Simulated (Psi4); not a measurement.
## Single-point calculation of CCl2FNSi (charge +1)

CCl2FNSi, charge +1, multiplicity 2, computed with DSD-PBEP86/cc-pVDZ, UKS (Psi4 1.11).

The geometry is that of the parent species in another charge or spin state. The geometry comes from this level: PBE0-D4/def2-TZVP.

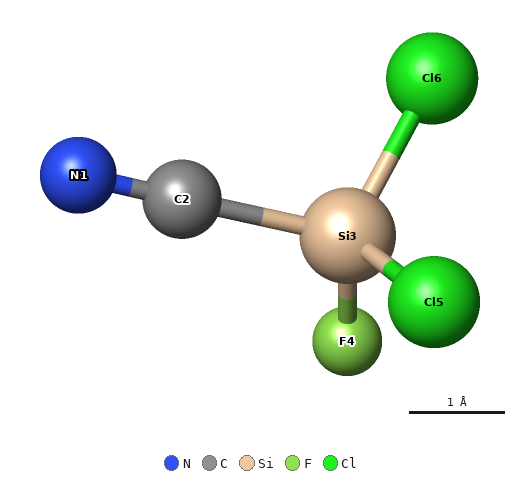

Figure 1. The structure as given in the input (ball-and-stick view, seen at a tilt; atoms are numbered from 1 in the order of the input). Bond lengths as drawn: Cl–Si 2.01 Å, C–N 1.15 Å, C–Si 1.83 Å and F–Si 1.57 Å.

Input file (job.json)
```
{
 "schema_name": "qcschema_input",
 "schema_version": 1,
 "molecule": {
  "schema_name": "qcschema_molecule",
  "schema_version": 2,
  "symbols": ["N", "C", "Si", "F", "Cl", "Cl"],
  "geometry": [3.31193401, -2.57191726, 2.10553285, 1.74440619, -1.44242795, 1.10719054, -0.72168641, 0.3974094, -0.4712977, -2.78073199, -1.51537138, -1.43392418, 0.79916518, 2.22439662, -3.4251286, -2.2735295, 2.78677912, 2.03013278],
  "molecular_charge": 1,
  "molecular_multiplicity": 2,
  "fix_symmetry": "c1",
  "fix_com": true,
  "fix_orientation": true
 },
 "driver": "energy",
 "model": {
  "method": "dsd-pbep86",
  "basis": "cc-pVDZ"
 },
 "keywords": {
  "reference": "uks",
  "puream": true,
  "e_convergence": 1e-09,
  "d_convergence": 1e-08,
  "scf_type": "pk",
  "dft_radial_points": 99,
  "dft_spherical_points": 590,
  "num_frozen_docc": 18,
  "maxiter": 100
 }
}
```

Run on 1 thread of Intel Xeon @ 2.50GHz (Skylake/Cascade Lake), 64 GiB of memory available, shared host.

Command:
```bash
psi4 --qcschema job.json -n 1 --memory 2200MB
```

What the program printed
```
Psi4 1.11 release

   => Loading Basis Set <=

    Name: CC-PVDZ
    Role: ORBITAL
    Keyword: BASIS

         ---------------------------------------------------------
                                   SCF
                              UKS Reference
                        1 Threads,   2098 MiB Core
         ---------------------------------------------------------

  ==> Geometry <==

    Molecular point group: c1
    Full point group: C1

    Geometry (in Bohr), charge = 1, multiplicity = 2:

       Center              X                  Y                   Z               Mass
    ------------   -----------------  -----------------  -----------------  -----------------
         N            3.311934010000    -2.571917260000     2.105532850000    14.003074004430
         C            1.744406190000    -1.442427950000     1.107190540000    12.000000000000
         SI          -0.721686410000     0.397409400000    -0.471297700000    27.976926534650
         F           -2.780731990000    -1.515371380000    -1.433924180000    18.998403162730
         CL           0.799165180000     2.224396620000    -3.425128600000    34.968852682000
         CL          -2.273529500000     2.786779120000     2.030132780000    34.968852682000

  Running in c1 symmetry.

  Rotational constants: A =      0.06058  B =      0.05233  C =      0.03913 [cm^-1]
  Rotational constants: A =   1816.10855  B =   1568.82851  C =   1173.00665 [MHz]
  Nuclear repulsion =  414.637220101123148

  Charge       = 1
  Multiplicity = 2
  Electrons    = 69
  Nalpha       = 35
  Nbeta        = 34

  ==> Algorithm <==

  SCF Algorithm Type is PK.
  DIIS enabled.
  MOM disabled.
  Fractional occupation disabled.
  Guess Type is SAD.
  Energy threshold   = 1.00e-09
  Density threshold  = 1.00e-08
  Integral threshold = 1.00e-12

  ==> Primary Basis <==

  Basis Set: CC-PVDZ
    Blend: CC-PVDZ
    Number of shells: 42
    Number of basis functions: 96
    Number of Cartesian functions: 102
    Spherical Harmonics?: true
    Max angular momentum: 2

  ==> DFT Potential <==

   => LibXC <=

    Version 7.1.2

   => Composite Functional: DSD-PBEP86 <=

    DSD-PBEP86 SCS Double Hybrid XC Functional (not dispersion corrected)

    Deriv               =              1
    GGA                 =           TRUE
    Meta                =          FALSE

    Exchange Hybrid     =           TRUE
    MP2 Hybrid          =           TRUE

   => Exchange Functionals <=

    0.2800     XC_GGA_X_PBE

   => Exact (HF) Exchange <=

    0.7200               HF

   => Correlation Functionals <=

    0.4400     XC_GGA_C_P86

   => MP2 Correlation <=

    MP2 SCS Hybrid      =           TRUE
    MP2 OS Alpha        =       0.510000
    MP2 SS Alpha        =       0.360000

   => LibXC Density Thresholds  <==

    XC_GGA_C_P86:  1.00E-15
    XC_GGA_X_PBE:  1.00E-15

   => Molecular Quadrature <=

    Radial Scheme          =       TREUTLER
    Pruning Scheme         =           NONE
    Nuclear Scheme         =       TREUTLER

    Blocking Scheme        =         OCTREE
    BS radius alpha        =              1
    Pruning alpha          =              1
    Radial Points          =             99
    Spherical Points       =            590
    Total Points           =         328516
    Total Blocks           =           2444
    Max Points             =            256
    Max Functions          =             96
    Weights Tolerance      =       1.00E-15

  ==> Integral Setup <==

  Using in-core PK algorithm.
   Calculation information:
      Number of atoms:                   6
      Number of AO shells:              42
      Number of primitives:            216
      Number of atomic orbitals:       102
      Number of basis functions:        96

      Integral cutoff                 1.00e-12
      Number of threads:                 1

  Performing in-core PK
  Using 21682992 doubles for integral storage.
  We computed 364174 shell quartets total.
  Whereas there are 408156 unique shell quartets.

  ==> DiskJK: Disk-Based J/K Matrices <==

    J tasked:                  Yes
    K tasked:                  Yes
    wK tasked:                  No
    Memory [MiB]:              850
    Schwarz Cutoff:          1E-12

  Cached 100.0% of DFT collocation blocks in 0.706 [GiB].

  Minimum eigenvalue in the overlap matrix is 6.0810506959E-03.
  Reciprocal condition number of the overlap matrix is 1.6437888872E-03.
    Using symmetric orthogonalization.

  ==> Pre-Iterations <==

  SCF Guess: Superposition of Atomic Densities via on-the-fly atomic UHF (no occupation information).

   -------------------------
    Irrep   Nso     Nmo
   -------------------------
     A         96      96
   -------------------------
    Total      96      96
   -------------------------

  ==> Iterations <==

                        Total Energy        Delta E     RMS |[F,P]|

   @UKS iter SAD: -1400.35689673350657   -1.40036e+03   0.00000e+00
   @UKS iter   1: -1400.42294635059488   -6.60496e-02   5.06738e-03 DIIS/ADIIS
   @UKS iter   2: -1400.03014825553464    3.92798e-01   9.76228e-03 DIIS/ADIIS
   @UKS iter   3: -1400.52155247814176   -4.91404e-01   2.49601e-03 DIIS/ADIIS
   @UKS iter   4: -1400.54664771595344   -2.50952e-02   1.03161e-03 DIIS/ADIIS
   @UKS iter   5: -1400.55321630702861   -6.56859e-03   4.58922e-04 DIIS/ADIIS
   @UKS iter   6: -1400.55457241082627   -1.35610e-03   1.76560e-04 DIIS/ADIIS
   @UKS iter   7: -1400.55488485665933   -3.12446e-04   3.74447e-05 DIIS
   @UKS iter   8: -1400.55491388273686   -2.90261e-05   1.40810e-05 DIIS
   @UKS iter   9: -1400.55492590206723   -1.20193e-05   1.23775e-05 DIIS
   @UKS iter  10: -1400.55493705581875   -1.11538e-05   1.11062e-05 DIIS
   @UKS iter  11: -1400.55495594898161   -1.88932e-05   9.64402e-06 DIIS
   @UKS iter  12: -1400.55498104229287   -2.50933e-05   7.32622e-06 DIIS
   @UKS iter  13: -1400.55499713145605   -1.60892e-05   5.38582e-06 DIIS
   @UKS iter  14: -1400.55500567359536   -8.54214e-06   3.82258e-06 DIIS
   @UKS iter  15: -1400.55500890554754   -3.23195e-06   2.81440e-06 DIIS
   @UKS iter  16: -1400.55501030225082   -1.39670e-06   2.26992e-06 DIIS
   @UKS iter  17: -1400.55501096248918   -6.60238e-07   1.37951e-06 DIIS
   @UKS iter  18: -1400.55501117380254   -2.11313e-07   1.13844e-06 DIIS
   @UKS iter  19: -1400.55501127422417   -1.00422e-07   9.62926e-07 DIIS
   @UKS iter  20: -1400.55501134320821   -6.89840e-08   8.25254e-07 DIIS
   @UKS iter  21: -1400.55501141698551   -7.37773e-08   6.94723e-07 DIIS
   @UKS iter  22: -1400.55501145085168   -3.38662e-08   6.47753e-07 DIIS
   @UKS iter  23: -1400.55501146354777   -1.26961e-08   6.51694e-07 DIIS
   @UKS iter  24: -1400.55501147141217   -7.86440e-09   6.59054e-07 DIIS
   @UKS iter  25: -1400.55501145454605    1.68661e-08   6.28490e-07 DIIS
   @UKS iter  26: -1400.55501143595120    1.85948e-08   5.79842e-07 DIIS
   @UKS iter  27: -1400.55501140125057    3.47006e-08   5.10662e-07 DIIS
   @UKS iter  28: -1400.55501132393533    7.73152e-08   4.19832e-07 DIIS
   @UKS iter  29: -1400.55501125640740    6.75279e-08   2.46972e-07 DIIS
   @UKS iter  30: -1400.55501123136514    2.50423e-08   1.29563e-07 DIIS
   @UKS iter  31: -1400.55501123702538   -5.66024e-09   9.89544e-08 DIIS
   @UKS iter  32: -1400.55501123621775    8.07631e-10   6.25765e-08 DIIS
   @UKS iter  33: -1400.55501123674594   -5.28189e-10   4.29282e-08 DIIS
   @UKS iter  34: -1400.55501123683780   -9.18590e-11   2.58049e-08 DIIS
   @UKS iter  35: -1400.55501123688668   -4.88853e-11   1.53546e-08 DIIS
   @UKS iter  36: -1400.55501123691761   -3.09228e-11   1.26454e-08 DIIS
   @UKS iter  37: -1400.55501123691920   -1.59162e-12   7.30734e-09 DIIS
  Energy and wave function converged.

  ==> Post-Iterations <==

   Electrons on quadrature grid:
      Nalpha   =   34.9999999714 ; deviation = -2.863e-08
      Nbeta    =   33.9999999869 ; deviation = -1.310e-08
      Ntotal   =   68.9999999583 ; deviation = -4.173e-08

   @Spin Contamination Metric:   2.725207396E-02
   @S^2 Expected:                7.500000000E-01
   @S^2 Observed:                7.772520740E-01
   @S   Expected:                5.000000000E-01
   @S   Observed:                5.000000000E-01

    Orbital Energies [Eh]
    ---------------------

    Alpha Occupied:

       1A   -104.018403     2A   -104.017641     3A    -68.250945
       4A    -25.978012     5A    -15.369037     6A    -11.094840
       7A    -10.518666     8A    -10.517905     9A     -8.091020
      10A     -8.090197    11A     -8.079324    12A     -8.078579
      13A     -8.075532    14A     -8.074791    15A     -6.225912
      16A     -4.417819    17A     -4.417517    18A     -4.415308
      19A     -1.705489    20A     -1.363322    21A     -1.337955
      22A     -1.325879    23A     -0.982712    24A     -0.878091
      25A     -0.859368    26A     -0.852465    27A     -0.805373
      28A     -0.788409    29A     -0.767979    30A     -0.759423
      31A     -0.740194    32A     -0.730602    33A     -0.686446
      34A     -0.640894    35A     -0.638596

    Alpha Virtual:

      36A     -0.162273    37A     -0.145935    38A     -0.131968
      39A     -0.040654    40A     -0.002526    41A      0.029191
      42A      0.030223    43A      0.091168    44A      0.099152
      45A      0.182181    46A      0.219620    47A      0.236748
      48A      0.262674    49A      0.314822    50A      0.371551
      51A      0.398106    52A      0.406578    53A      0.436197
      54A      0.464968    55A      0.488219    56A      0.503924
      57A      0.504745    58A      0.539229    59A      0.544316
      60A      0.564733    61A      0.568575    62A      0.600371
      63A      0.634362    64A      0.642782    65A      0.671333
      66A      0.727215    67A      0.746927    68A      0.756295
      69A      0.769619    70A      0.809860    71A      0.837236
      72A      0.875699    73A      0.876929    74A      1.068685
      75A      1.084078    76A      1.099909    77A      1.158462
      78A      1.177123    79A      1.290735    80A      1.311726
      81A      1.373920    82A      1.404253    83A      1.407283
      84A      1.530995    85A      1.887374    86A      1.887789
      87A      2.277645    88A      2.452010    89A      2.453115
      90A      2.510660    91A      2.886583    92A      3.595200
      93A      3.596480    94A      3.661880    95A      3.679434
      96A      3.909734

    Beta Occupied:

       1A   -104.012429     2A   -104.011702     3A    -68.251357
       4A    -25.977992     5A    -15.367093     6A    -11.095618
       7A    -10.512615     8A    -10.511890     9A     -8.076407
      10A     -8.075686    11A     -8.072157    12A     -8.071436
      13A     -8.066581    14A     -8.065896    15A     -6.226563
      16A     -4.418485    17A     -4.418403    18A     -4.415868
      19A     -1.705479    20A     -1.326094    21A     -1.314604
      22A     -1.285666    23A     -0.977836    24A     -0.877553
      25A     -0.847595    26A     -0.845804    27A     -0.789475
      28A     -0.779923    29A     -0.729756    30A     -0.718570
      31A     -0.685800    32A     -0.652115    33A     -0.636711
      34A     -0.630496

    Beta Virtual:

      35A     -0.473642    36A     -0.154493    37A     -0.138932
      38A     -0.126840    39A     -0.038171    40A      0.003187
      41A      0.029618    42A      0.035326    43A      0.091043
      44A      0.106547    45A      0.182173    46A      0.221166
      47A      0.246397    48A      0.268955    49A      0.318580
      50A      0.390676    51A      0.402751    52A      0.421720
      53A      0.463580    54A      0.468427    55A      0.491298
      56A      0.525417    57A      0.527788    58A      0.558335
      59A      0.577995    60A      0.589866    61A      0.601564
      62A      0.629262    63A      0.654159    64A      0.656282
      65A      0.681772    66A      0.735558    67A      0.763198
      68A      0.770939    69A      0.773221    70A      0.815112
      71A      0.842432    72A      0.880603    73A      0.891464
      74A      1.069652    75A      1.084585    76A      1.100269
      77A      1.169527    78A      1.185392    79A      1.290984
      80A      1.312986    81A      1.375831    82A      1.406451
      83A      1.408035    84A      1.532251    85A      1.892593
      86A      1.893029    87A      2.277650    88A      2.453903
      89A      2.454831    90A      2.511155    91A      2.887926
      92A      3.595385    93A      3.596638    94A      3.662062
      95A      3.679140    96A      3.909588

    Final Occupation by Irrep:
              A
    DOCC [    34 ]
    SOCC [     1 ]
    NA   [    35 ]
    NB   [    34 ]

  @UKS Final Energy: -1400.55501123691920

   => Energetics <=

    Nuclear Repulsion Energy =            414.6372201011231482
    One-Electron Energy =               -2744.2109024197179679
    Two-Electron Energy =                 957.3523658882116933
    DFT Exchange-Correlation Energy =     -28.3336948065359735
    Empirical Dispersion Energy =           0.0000000000000000
    VV10 Nonlocal Energy =                  0.0000000000000000
    Total Energy =                      -1400.5550112369189719

  UHF NO Occupations:
  HONO-2 :   33  A 1.9990689
  HONO-1 :   34  A 1.9889595
  HONO-0 :   35  A 1.0000000
  LUNO+0 :   36  A 0.0110405
  LUNO+1 :   37  A 0.0009311
  LUNO+2 :   38  A 0.0007398
  LUNO+3 :   39  A 0.0006851

Computation Completed

Properties will be evaluated at   0.000000,   0.000000,   0.000000 [a0]

Properties computed using the SCF density matrix

 Multipole Moments:

 ------------------------------------------------------------------------------------
     Multipole            Electronic (a.u.)      Nuclear  (a.u.)        Total (a.u.)
 ------------------------------------------------------------------------------------

 L = 1.  Multiply by 2.5417464519 to convert [e a0] to [Debye]
 Dipole X            :         25.7101254          -26.5444159           -0.8342905
 Dipole Y            :        -48.1347751           50.4573882            2.3226132
 Dipole Z            :         21.1115501          -21.8365412           -0.7249910
 Magnitude           :                                                    2.5721945

 ------------------------------------------------------------------------------------

	total time  =         75 seconds =       1.25 minutes

   => Loading Basis Set <=

    Name: (CC-PVDZ AUX)
    Role: RIFIT
    Keyword: DF_BASIS_MP2

	 --------------------------------------------------------
	                          DF-MP2
	      2nd-Order Density-Fitted Moller-Plesset Theory
	              UMP2 Wavefunction,   1 Threads

	 --------------------------------------------------------

	 --------------------------------------------------------
	                 NBF =    96, NAUX =   396
	 --------------------------------------------------------
	   CLASS    FOCC     OCC    AOCC    AVIR     VIR    FVIR
	   ALPHA      18      35      17      61      61       0
	    BETA      18      34      16      62      62       0
	 --------------------------------------------------------

	-----------------------------------------------------------
	 ==================> DF-MP2 Energies <====================
	-----------------------------------------------------------
	 Reference Energy          =   -1400.5550112369191993 [Eh]
	 Singles Energy            =      -0.0000000000000000 [Eh]
	 Same-Spin Energy          =      -0.2542883783721809 [Eh]
	 Opposite-Spin Energy      =      -0.6638240497647324 [Eh]
	 Correlation Energy        =      -0.9181124281369133 [Eh]
	 Total Energy              =   -1401.4731236650561641 [Eh]
	-----------------------------------------------------------
	 ================> DF-SCS-MP2 Energies <==================
	-----------------------------------------------------------
	 SCS Same-Spin Scale       =       0.3600000000000000 [-]
	 SCS Opposite-Spin Scale   =       0.5100000000000000 [-]
	 SCS Same-Spin Energy      =      -0.0915438162139851 [Eh]
	 SCS Opposite-Spin Energy  =      -0.3385502653800135 [Eh]
	 SCS Correlation Energy    =      -0.8813516525084059 [Eh]
	 SCS Total Energy          =   -1401.4363628894275280 [Eh]
	-----------------------------------------------------------

    DSD-PBEP86 Energy Summary
    -------------------------
    DFT Reference Energy                  = -1400.5550112369191993
    Scaled MP2 Correlation                =    -0.4300940815939986
    @Final double-hybrid DFT total energy = -1400.9851053185132059

	total time  =          1 seconds =       0.02 minutes

    Psi4 run time: 0:01:15.40
```

Key numbers

- outcome: converged
- total energy: −1400.985105 hartree
- SCF energy: −1400.555011 hartree
- basis functions: 96
- ⟨S²⟩: 0.777
- wall time: 77 s
- peak memory: 1.2 GiB
